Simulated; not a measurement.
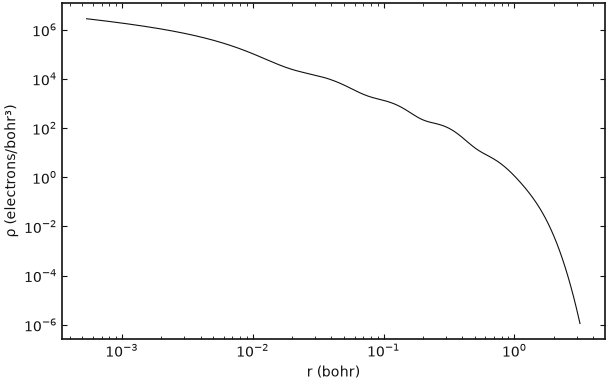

The Np¹⁶⁺ ion; electrons: [Xe] 4f14 5d7 6s2 (high spin). Method: scalar-relativistic Kohn-Sham, r2SCAN, spin-polarised, spherical densities, finite nucleus; computed with the in-house radial solver.

The plot shows the electron density ρ(r) on a logarithmic scale.

Describe it and give its main numbers.

Answer. The density falls from 2.8×10⁶ electrons/bohr³ at the inner end (r = 0.00054 bohr) to 0.001 at r = 2.22 bohr, a common measure of the size of an atom or ion. The highest occupied orbital, 6s down (⟨r⟩ = 1.20 bohr, −291.5 eV), is also the most diffuse and sets the fall-off far out: over the last part drawn ln ρ falls by 7.3 per bohr, against 2√(−2ε) = 9.3 for the pure exponential. The steps in the slope mark the shells; the radial density has its minima at 0.017, 0.074 and 0.21 bohr.

Time and hardware: the run behind this took 0.38 s of wall time on one thread (processor not recorded).
